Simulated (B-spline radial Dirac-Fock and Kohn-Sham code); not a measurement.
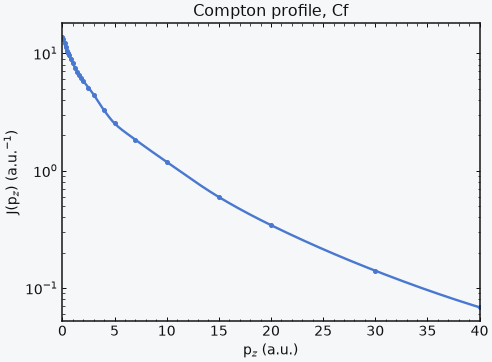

The total Compton profile J(pz). System: the californium atom ([Rn] 5f9 6d1 7s2), which is not the ground configuration. The calculation used the impulse approximation on the Dirac–Fock momentum density (average of configuration) (a B-spline radial code).

Question: What is the half width at half maximum?

Answer: About 1.4 a.u.

Question: What is the area under the whole profile, from −∞ to ∞?

Answer: 98, the number of electrons.

Question: What is the peak value?

Answer: J(0) = 13.7 a.u.⁻¹.
